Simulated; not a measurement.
**V2CF2 MXene monolayer in a perpendicular field**

Wanted: the out-of-plane response of the V2CF2 MXene monolayer. A positive field points along +c.

Program: an electronic-structure code. Level of theory: plane-wave DFT, PBE-D3(BJ), built-in PAW (set soft_1); PAW set soft_1. Results are calculated unless marked as measured.

## 1. The structure

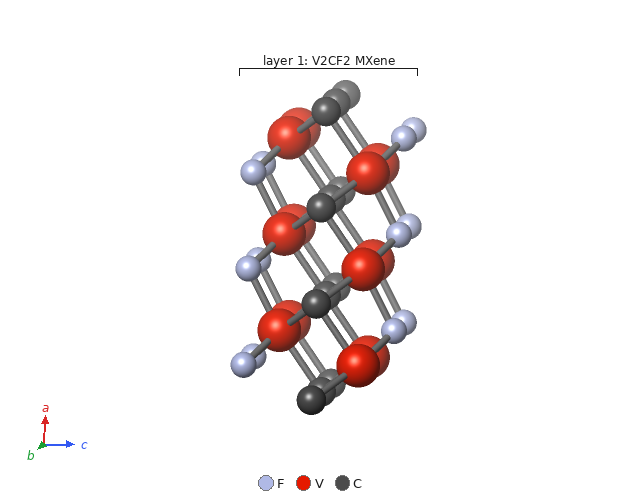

Start, viewed from the side, with the c axis across the page; fluorine light blue, vanadium red, carbon dark grey. 3×2×1 cells are drawn. Some periodic images of atoms are drawn too.

The cell holds 5 atoms: 2 F, 2 V and 1 C. Its edges and angles: a = 3.012 Å, b = 3.012 Å, c = 39.228 Å, α = 90.0°, β = 90.0°, γ = 120.0°. Vacuum lies along c.

## 2. Relaxation

The starting cell is a guess, so the in-plane lattice and the atoms are relaxed first, with the slab cut off from its images along the normal.

File input.yaml:

```yaml
crystal:
  lattice:
    - [3.012152, 0.0, 0.0]
    - [-1.506076, 2.6086001521, 0.0]
    - [0.0, 0.0, 39.2279790607]
  atoms:
    - { symbol: F, position: [0.3333333333, 0.6666666667, 0.4473847601] }
    - { symbol: V, position: [0.6666666667, 0.3333333333, 0.4697023666], spin: 2.0 }
    - { symbol: C, position: [0.0, 0.0, 0.5] }
    - { symbol: V, position: [0.3333333333, 0.6666666667, 0.5302976334], spin: 2.0 }
    - { symbol: F, position: [0.6666666667, 0.3333333333, 0.5526152399] }
  periodic: [true, true, false]
magnetization:
  spin_polarized: true
kpoints:
  mp_grid: { grid: [12, 12, 1] }
hamiltonian:
  xc: pbe
  dispersion: d3bj
  pseudopotentials: { kind: paw, paw: { folder: soft_1 } }
scf:
  occupations: { method: fermi_dirac, width: 0.05 }
  convergence: { dr2_threshold: 1.0e-09 }
relax:
  f_tol: 0.004
  max_steps: 90
  cell: {}
output:
  write_potential: true
  write_density: true
  volumetric_format: npy
```

Run with:

```sh
$ dft run input.yaml --threads 2 --pin off --max-ram 3072MiB --backend cpu --events-out ev --progress --plain --runs-dir out
```

Numbers of over 12 decimals in the logs are rounded to 6 here.

What it wrote:

```text
Warning: relax.cell: scf.convergence.dr2_threshold = 1e-9 eV is looser than the 2.50501262713e-10 eV advised for a relaxation that steers and ends on the stress (1e-10 eV for each atom of the cell: 5, times the square of relax.cell.stress_2d_tol = 0.05 N/m over 14.1 Å (the atoms' height at the walk's start and 5 Å past either face), 3.539e-2 GPa, over a crystal's default 0.05). What an SCF threshold leaves in a stress goes as its square root, and in the free energy as the threshold itself, and one threshold admits the most on a small cell: [figures from the program's tests cut] Set scf.convergence.dr2_threshold to 2.50501262713e-10 eV or tighter. [rest of the remark cut]
Engine: dft, aarch64-unknown-linux-gnu
Pseudopotentials: kind: paw
Pseudopotential: F, paw, valence charge 7, recommended cutoff 420 eV (normal), soft_1/F.paw
Pseudopotential: V, paw, valence charge 13, recommended cutoff 420 eV (normal), soft_1/V.paw
Pseudopotential: C, paw, valence charge 4, recommended cutoff 420 eV (normal), soft_1/C.paw
Functional definition: PBE
  parameter kappa = 0.804
  parameter beta = 0.066725
  exchange = pbe_x(kappa = kappa, mu = beta*pi^2/3)
  correlation = pbe_c(beta = beta)
Crystal: 5 atoms, lattice volume = 308.234 Å³
Basis set: ecut = 420 eV, 5831 PW (Γ), exchange–correlation on 48×48×540 points (8 copies of the dense FFT grid, shifted against one another)
Bands: 29, of which v1, the nominal top of the filled ones, is band 22 counted from 1 (21 counted from 0)
Symmetry: 12 space group operations
Space group: P-3m1 (ITA 164), of the structure as read, at distance tolerance 6.8e-5 Å
Magnetic group: BNS 164.85 (UNI 1315), of the structure as read, at distance tolerance 6.8e-5 Å
k-points: 19 of 144
Non-local potential: F, projectors of the file, l = 0: 2, l = 1: 2, l = 2: 1
Non-local potential: V, projectors of the file, l = 0: 3, l = 1: 2, l = 2: 3, l = 3: 1
Non-local potential: C, projectors of the file, l = 0: 2, l = 1: 2, l = 2: 1
PAW form: soft (Blöchl's): semilocal exchange-correlation on the pseudo side does not see the compensation charge
PAW one-centre angular grid: F, 110 points (default); XC on 64 Gauss nodes
PAW one-centre angular grid: V, 590 points (default); XC on 64 Gauss nodes
PAW one-centre angular grid: C, 110 points (default); XC on 64 Gauss nodes
Initial density: superposition of atomic densities (neutral atoms: chi_scale 0, normalization atom)
Starting moments: Σ|m| = 4 μB on 2 of 5 sites
Initial wavefunctions: pseudopotential atomic-orbital guess
Functional: x = pbe(κ = 0.804, μ = 0.219515), c = pbe(β = 0.066725)
SCF iter   1: F=—  HF=-7699.454935 eV  |F-HF|=—  |Δ(HF+E_count)|=         —  Δρ=3.84e-2 (↑3.84e-2 ↓2.98e-2)  dr2=2.15e1  dr2_m=4.90e-1  M=2.756 μB ∫|m|=2.895 μB  β_m=0.30  ethr=3.10e-3  ⟨swp⟩=15.8  Hψ=8672  notcnv=0
Mixer restart at iter 1: flushing history
preconditioner: auto → LDOS  [metal: Δε(μ)=0.006 eV  Ē_g=9.671 eV  σ=0.050 eV  W_gap=0.03  n_scr=24 (ndim 8)  ℏωp=10.4 eV  f_vac=0.808  D(μ)=5.36/eV (n_scr^D=22)]
spin=Collinear: LDOS preconditioning applied to the charge; magnetization (m = ρ↑ − ρ↓) channel mixes plain (no charge-response kernel on spin).
SCF iter   2: F=—  HF=-7695.979577 eV  |F-HF|=—  |Δ(HF+E_count)|=    3.48e0  Δρ=2.39e-2 (↑2.39e-2 ↓1.83e-2)  dr2=8.46e0  dr2_m=2.35e-1  M=2.722 μB ∫|m|=2.897 μB  β_m=0.54  ethr=3.10e-3  ⟨swp⟩=3.3  Hψ=2432  notcnv=0  defer=31
SCF iter   3: F=—  HF=-7693.987763 eV  |F-HF|=—  |Δ(HF+E_count)|=    1.99e0  Δρ=4.66e-3 (↑3.85e-3 ↓4.66e-3)  dr2=6.12e-2  dr2_m=2.51e-2  M=2.524 μB ∫|m|=2.775 μB  β_m=0.62  ethr=3.10e-3  ⟨swp⟩=4.5  Hψ=3266  notcnv=0  defer=29
SCF iter   4: F=—  HF=-7694.187356 eV  |F-HF|=—  |Δ(HF+E_count)|=         —  Δρ=9.95e-3 (↑9.95e-3 ↓7.47e-3)  dr2=4.05e-2  dr2_m=2.10e-1  M=1.865 μB ∫|m|=2.089 μB  β_m=0.62  ethr=1.39e-4  ⟨swp⟩=4.2  Hψ=3195  notcnv=0  defer=25
SCF iter   5: F=—  HF=-7694.157772 eV  |F-HF|=—  |Δ(HF+E_count)|=   2.96e-2  Δρ=4.86e-3 (↑4.86e-3 ↓2.73e-3)  dr2=4.44e-2  dr2_m=3.68e-2  M=1.825 μB ∫|m|=2.013 μB  β_m=0.77  ethr=9.21e-5  ⟨swp⟩=3.1  Hψ=2026  notcnv=0  defer=25
SCF iter   6: F=—  HF=-7694.158204 eV  |F-HF|=—  |Δ(HF+E_count)|=   4.32e-4  Δρ=7.30e-4 (↑7.30e-4 ↓5.73e-4)  dr2=1.28e-3  dr2_m=6.72e-4  M=1.799 μB ∫|m|=1.953 μB  β_m=0.80  ethr=9.21e-5  ⟨swp⟩=3.4  Hψ=2586  notcnv=0  defer=25
SCF iter   7: F=—  HF=-7694.160262 eV  |F-HF|=—  |Δ(HF+E_count)|=   2.06e-3  Δρ=3.71e-4 (↑3.21e-4 ↓3.71e-4)  dr2=3.05e-4  dr2_m=2.43e-4  M=1.791 μB ∫|m|=1.936 μB  β_m=0.87  ethr=2.90e-6  ⟨swp⟩=4.4  Hψ=2995  notcnv=0  defer=9
SCF iter   8: F=—  HF=-7694.160376 eV  |F-HF|=—  |Δ(HF+E_count)|=   1.15e-4  Δρ=1.74e-4 (↑1.74e-4 ↓1.15e-4)  dr2=7.92e-5  dr2_m=3.17e-5  M=1.782 μB ∫|m|=1.921 μB  β_m=0.80  ethr=6.93e-7  ⟨swp⟩=2.8  Hψ=2288  notcnv=0  defer=9
SCF iter   9: F=—  HF=-7694.160369 eV  |F-HF|=—  |Δ(HF+E_count)|=   7.42e-6  Δρ=3.88e-5 (↑3.88e-5 ↓1.86e-5)  dr2=2.64e-6  dr2_m=1.61e-6  M=1.782 μB ∫|m|=1.919 μB  β_m=0.90  ethr=1.80e-7  ⟨swp⟩=3.5  Hψ=2597  notcnv=0  defer=9
SCF iter  10: F=—  HF=-7694.160374 eV  |F-HF|=—  |Δ(HF+E_count)|=   4.71e-6  Δρ=7.14e-6 (↑7.14e-6 ↓6.80e-6)  dr2=4.52e-7  dr2_m=3.34e-8  M=1.781 μB ∫|m|=1.918 μB  β_m=0.89  ethr=6.00e-9  ⟨swp⟩=3.3  Hψ=2342  notcnv=0  defer=9
SCF iter  11: F=—  HF=-7694.160375 eV  |F-HF|=—  |Δ(HF+E_count)|=   8.68e-7  Δρ=2.64e-6 (↑2.64e-6 ↓1.87e-6)  dr2=4.37e-8  dr2_m=5.71e-9  M=1.781 μB ∫|m|=1.918 μB  β_m=0.87  ethr=1.03e-9  ⟨swp⟩=3.4  Hψ=2496  notcnv=0  defer=9
SCF iter  12: F=—  HF=-7694.160375 eV  |F-HF|=—  |Δ(HF+E_count)|=   7.67e-8  Δρ=6.64e-7 (↑6.64e-7 ↓5.08e-7)  dr2=3.23e-9  dr2_m=3.19e-10  M=1.781 μB ∫|m|=1.918 μB  β_m=0.79  ethr=9.92e-11  ⟨swp⟩=3.5  Hψ=2556  notcnv=0  defer=9
SCF iter  13: F=-7694.160375 eV  HF=-7694.160375 eV  |F-HF|=2.39e-10  |Δ(HF+E_count)|=   1.78e-8  Δρ=1.93e-7 (↑1.28e-7 ↓1.93e-7)  dr2=1.22e-10  dr2_m=4.02e-11  M=1.781 μB ∫|m|=1.918 μB  ethr=2.27e-12  ⟨swp⟩=8.6  Hψ=8401  notcnv=0
SCF 1 converged in 13 iterations: F = -7694.160375 eV  dr2 = 1.22e-10
  greatest PAW one-centre occupation: 1.000 electrons in one spin orbital (limit 2), on the V atom at site 3 (counted from 0), in its partial waves of l = 0
relax step   1: F+E_penalty+E_count = -7694.16037466 eV  Δ(F+E_penalty+E_count) = +0.000e0 eV  max|allowed force component| = 5.749e0 eV/Å  Δτ_max = 0.0000 Å  P = +8.786 N/m  Ω = 308.234 Å³  fix = [c, alpha, beta]  reactions: c +0.000 N/m  (13 SCF iters, accepted)
Crystal: 5 atoms, lattice volume = 300.497 Å³
[...]
relax step   6: F+E_penalty+E_count = -7696.38953624 eV  Δ(F+E_penalty+E_count) = +6.049e-6 eV  max|allowed force component| = 1.544e-3 eV/Å  Δτ_max = 0.0002 Å  P = +0.001 N/m  Ω = 298.446 Å³  energy of the carried Pulay correction = +5.480e-3 eV  fix = [c, alpha, beta]  reactions: c +0.000 N/m  (5 SCF iters, accepted)
[...]
relax step   7: F+E_penalty+E_count = -7696.38529758 eV  Δ(F+E_penalty+E_count) = +4.239e-3 eV  max|allowed force component| = 1.618e-3 eV/Å  Δτ_max = 0.0000 Å  P = -0.129 N/m  Ω = 298.446 Å³  fix = [c, alpha, beta]  reactions: c -0.000 N/m  stress off target by 1.29e-1 N/m on what of the cell is left free  SCF on the basis re-selected at this cell (its energy is not comparable with the rows above)  (6 SCF iters)
[...]
relax step   8: F+E_penalty+E_count = -7696.38547183 eV  Δ(F+E_penalty+E_count) = -1.742e-4 eV  max|allowed force component| = 7.288e-4 eV/Å  Δτ_max = 0.0010 Å  P = -0.018 N/m  Ω = 298.181 Å³  energy of the carried Pulay correction = +1.417e-4 eV  fix = [c, alpha, beta]  reactions: c -0.000 N/m  (7 SCF iters, accepted)
iter 1 solved again at ethr=1.63e-7 eV; its pass at ethr=3.10e-3 eV (dr2=7.19e-5 eV) is discarded
SCF iter   1: F=—  HF=-7696.385262 eV  |F-HF|=—  |Δ(HF+E_count)|=         —  Δρ=1.79e-6 (↑1.79e-6 ↓1.74e-6)  dr2=9.27e-9  dr2_m=2.61e-11  M=0.000 μB ∫|m|=0.000 μB  β_m=0.65  ethr=1.63e-7  ⟨swp⟩=6.2  Hψ=13080  notcnv=0
eigensolver tolerance schedule: the retry pair's looser diagonalisation over-reported the residual by 7762.90 of it (diagonalisation noise at 0.69 of the residual, at the tolerance the schedule requests for it); recorded, not acted on — ethr = c·dr2/N_el stays at c = 1.0e-1
preconditioner: auto → LDOS  [metal: Δε(μ)=0.051 eV  Ē_g=10.086 eV  σ=0.050 eV  W_gap=0.24  n_scr=20 (ndim 8)  ℏωp=11.4 eV  f_vac=0.816  D(μ)=2.01/eV (n_scr^D=12)]
spin=Collinear: LDOS preconditioning applied to the charge; magnetization (m = ρ↑ − ρ↓) channel mixes plain (no charge-response kernel on spin).
SCF iter   2: F=—  HF=-7696.385296 eV  |F-HF|=—  |Δ(HF+E_count)|=   3.43e-5  Δρ=8.86e-7 (↑8.86e-7 ↓8.40e-7)  dr2=5.25e-9  dr2_m=1.06e-11  M=0.000 μB ∫|m|=0.000 μB  β_m=0.49  ethr=2.11e-11  ⟨swp⟩=5.4  Hψ=4054  notcnv=0
SCF iter   3: F=—  HF=-7696.385296 eV  |F-HF|=—  |Δ(HF+E_count)|=   2.88e-9  Δρ=3.93e-7 (↑3.93e-7 ↓3.65e-7)  dr2=9.08e-10  dr2_m=4.76e-12  M=0.000 μB ∫|m|=0.000 μB  β_m=0.61  ethr=1.19e-11  ⟨swp⟩=2.8  Hψ=1737  notcnv=0
SCF iter   4: F=-7696.385296 eV  HF=-7696.385296 eV  |F-HF|=2.77e-9  |Δ(HF+E_count)|=   1.22e-8  Δρ=1.23e-7 (↑1.23e-7 ↓1.09e-7)  dr2=5.92e-11  dr2_m=9.47e-13  M=0.000 μB ∫|m|=0.000 μB  ethr=2.06e-12  ⟨swp⟩=12.3  Hψ=8536  notcnv=0
the starting moments were not kept: the SCF closed with an absolute magnetisation of 2.0e-6 μB, where they sum to 4 μB in size (2 sites). That is at most 0.1 of that sum. Measured as dr2_m measures the in/out step, that magnetisation stands 1.4e-12 eV from none, at or under the dr2_threshold of 1.0e-9 eV: it is no larger than a step whose dr2_m would equal this threshold.
SCF 9 converged in 4 iterations: F = -7696.385296 eV  dr2 = 5.92e-11
relax step   9: F+E_penalty+E_count = -7696.38529598 eV  Δ(F+E_penalty+E_count) = +1.758e-4 eV  max|allowed force component| = 7.268e-4 eV/Å  Δτ_max = 0.0000 Å  P = -0.020 N/m  Ω = 298.181 Å³  fix = [c, alpha, beta]  reactions: c -0.000 N/m  stress off target by 2.00e-2 N/m on what of the cell is left free  SCF on the basis re-selected at this cell (its energy is not comparable with the rows above)  (4 SCF iters)
basis re-selected at this cell: Δ(F+E_penalty+E_count) = +1.758e-4 eV, ΔP = -0.002 N/m vs the last step (what re-selecting the basis moved, of the pressure what is left beyond the Pulay correction that the steps carried, after the strain that the cell walked since its last selection, with what the two solves' SCF thresholds leave and, on support functions, any second-order correction that the steps lacked; it is no m [...]
WARN: The output density's exchange-correlation potential varies sharply where the density is thin. Do not read a vacuum level from v_tot or v_xc, or from such a field of the output density. On a cell that repeats whose density bears no net charge and no dipole along the vacuum's axis use v_es (v_loc + v_h of the components); under efield.dipole_correction with no amplitude use v_es + v_field, which holds any externa [...]
SCF converged after 4 iterations
Magnetization: 0.0000 μB (22.0000 up, 22.0000 down)
Absolute magnetization: 0.0000 μB (∫|ρ↑−ρ↓|, with the PAW one-centre terms)
Spin contamination: 0.0000 ħ² per cell (⟨S²⟩ above its minimum at these occupations)
Per-site moments (μB) at R_I (Å): [(8.508274701198033e-9, 0.882734), (6.995782658071686e-7, 0.821915), (-2.8207045761811684e-7, 0.821915), (6.995782658025667e-7, 0.821915), (8.508274693752873e-9, 0.882734)]
Free energy (F): -7696.385296 eV
Harris-Foulkes:  -7696.385296 eV  (|F-HF|=2.77e-9)
Internal energy: -7696.369446 eV  (E = F + TS)
E sigma→0 (E₀):  -7696.377371 eV
Entropy (-TS):   -0.015850 eV (-3.170 meV/atom)
Fermi energy:    -5.332136 eV
--- Per-component energies (eV) ---
  E_band       = -1199.906453
  E_kinetic    = 1076.735637
  E_local      = -187432.123747  (includes V_loc(G=0)·N_el)
  E_nonlocal   = 360.764160
  E_hartree    = 92960.944133
  E_xc         = -432.618263
  E_vxc        = -548.619242  (∫ρ·V_xc dr)
  E_paw        = -2760.993925  (= ΣΔE_a)
  E_vpaw       = -578.554893  (= ΣTr[D̂ρ^β])
  E_aug_tail   = 0.003313  (compensation charges beyond the density's cutoff)
  E_ewald      = 88531.993754
  E_disp       = -1.074507  (pairwise vdW)
  E_smearing   = -0.015850  (= −TS)
  E_closure    = 0.000000  (closes the sum)
  Σ components = -7696.385296   (vs F -7696.385296, Δ=0.00e0)
--- Forces (eV/Å), atoms counted from 1 ---
  atom   1  F      0.00000000     0.00000000    -0.00038761
  atom   2  V      0.00000000    -0.00000000    -0.00072679
  atom   3  C     -0.00000000     0.00000000     0.00000000
  atom   4  V      0.00000000     0.00000000     0.00072679
  atom   5  F     -0.00000000    -0.00000000     0.00038761
  max |Σ_I F_I| component: 1.53e-16 eV/Å
--- 2D stress c σ (N/m, compression-positive) ---
       -0.020002       0.000000       0.000000
        0.000000      -0.020002      -0.000000
        0.000000      -0.000000      -0.000000
  P = ½ c Tr σ = -0.0200 N/m
--- Band table (eV; the first three rows and the last of 38) ---
  k-point 0 ↑: bands = [... 18 lower, -9.0483, -9.0483, -6.6388, -6.6388, -5.8401, -4.7785, -4.7785, -4.5135, ... 3 higher]
  k-point 1 ↑: bands = [... 18 lower, -9.2975, -9.1242, -6.7146, -6.5119, -5.8072, -4.8279, -4.7580, -4.5234, ... 3 higher]
  k-point 2 ↑: bands = [... 18 lower, -9.5556, -9.2777, -6.9870, -6.1840, -5.6637, -4.8633, -4.6890, -4.5081, ... 3 higher]
  k-point 18 ↓: bands = [... 18 lower, -10.5911, -9.4668, -5.9681, -5.5937, -5.5937, -4.3571, -4.3571, -4.0397, ... 3 higher]
  the weakly bound empty levels are not read free of the cell's end (no_gap_told)
--- Relaxed structure (7 steps of the walk, 7 accepted, 2 SCFs on fresh bases) ---
  F+E_penalty+E_count = -7696.38529598 eV   max|allowed force component| = 7.268e-4 eV/Å   (the final SCF, on the basis selected at the relaxed cell)
  cell:  # Å, volume = 298.1813 Å³
    - [2.962626, 0, 0]
    - [-1.481313, 2.565710, 0]
    - [0, 0, 39.2279790607]
  atoms:
    - { symbol: F, position: [0.333333, 0.666667, 0.441166] }
    - { symbol: V, position: [0.666667, 0.333333, 0.473948] }
    - { symbol: C, position: [0, 0, 0.5] }
    - { symbol: V, position: [0.333333, 0.666667, 0.526052] }
    - { symbol: F, position: [0.666667, 0.333333, 0.558834] }
```

It took 2.3 min on 2 threads of Arm Neoverse V1, shared host; peak memory 0.72 GiB; 4.5 min of CPU time.

Step by step:

```tsv
step	energy less that of the first step (eV)	largest force component (eV/Å)	volume (Å³)
1	0.0000	5.7491	308.23
2	-1.5779	4.0060	300.50
3	-1.8501	3.6666	293.67
4	-2.2255	0.1418	298.09
5	-2.2292	0.0068	298.43
6	-2.2292	0.0015	298.45
7*	-2.2249	0.0016	298.45
8	-2.2251	0.0007	298.18
9*	-2.2249	0.0007	298.18
```

Relaxation steps marked * repeat the geometry before them on a plane-wave basis chosen anew for their cell, so energy and pressure can jump there.

Forces are held to the 12 operations that the run works with; a distortion that breaks them can't arise in this run.

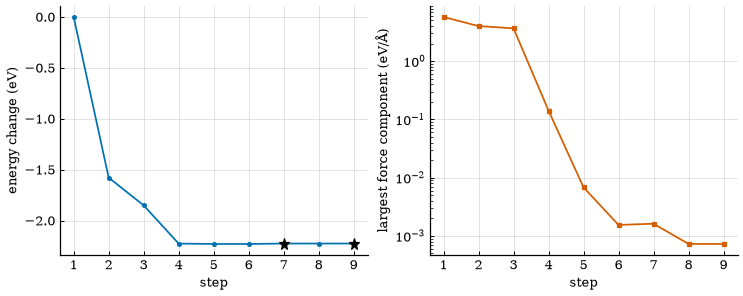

Energy and largest force along the relaxation. Stars mark steps on a basis chosen anew.

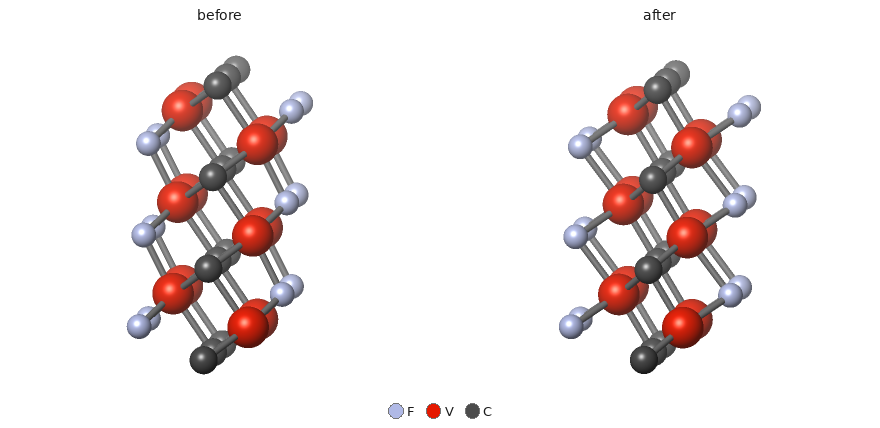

Before and after, at one scale.

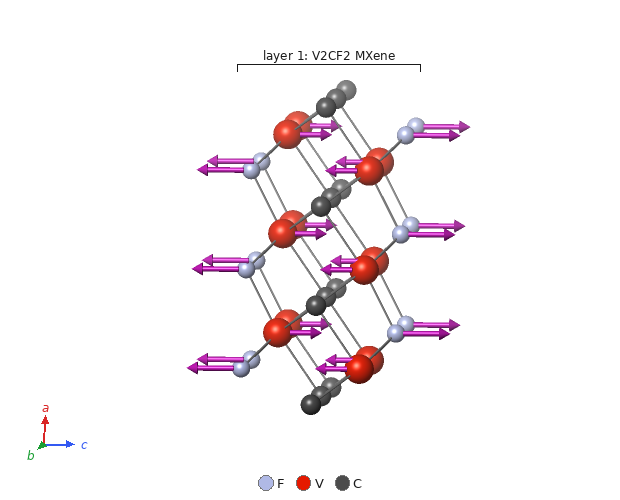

Displacements in the relaxation, exaggerated, measured against the changing cell; the longest in the cell stands for 0.24 Å. 3×2×1 cells are drawn. Some periodic images of atoms are drawn too.

```tsv
cell as run	before	after	change
a (Å)	3.012	2.963	-1.6 %
b (Å)	3.012	2.963	-1.6 %
```

The atoms that moved most (Å, along periodic axes as changes of fractional coordinates times the final cell, across vacuum about the mean position):

```tsv
atom	dx	dy	dz	length
F5	0.000	0.000	0.244	0.244
F1	0.000	0.000	-0.244	0.244
V4	0.000	0.000	-0.167	0.167
V2	0.000	0.000	0.167	0.167
```

The relaxed structure:

```xyz
5
Lattice="2.9626 0.0000 0.0000 -1.4813 2.5657 0.0000 0.0000 0.0000 39.2280" Properties=species:S:1:pos:R:3
F     0.0000    1.7105   17.3061
V     1.4813    0.8552   18.5920
C     0.0000    0.0000   19.6140
V     0.0000    1.7105   20.6360
F     1.4813    0.8552   21.9219
```

Numbers from this step:

| Property | Result |
| --- | --- |
| energy at zero smearing | -7696.3774 eV |

The lattice constant a goes from 3.012 to 2.963 Å.

[end of part 1 of 2]

[Logs are printed without paths, hosts, clocks, repeated set-up lines and the standing remarks that a program may print on its own settings, such as how far it seeks lower states.]

[Hosts, paths, dates, database ids (printed as entryN), source tags and the programs' standing remarks are cut or masked in the printed files.]

[Maps of the electrostatic potential energy from the program leave out the sawtooth potential of an applied field or a dipole correction, so their vacuum need not be flat; planar profiles and work functions include it.]
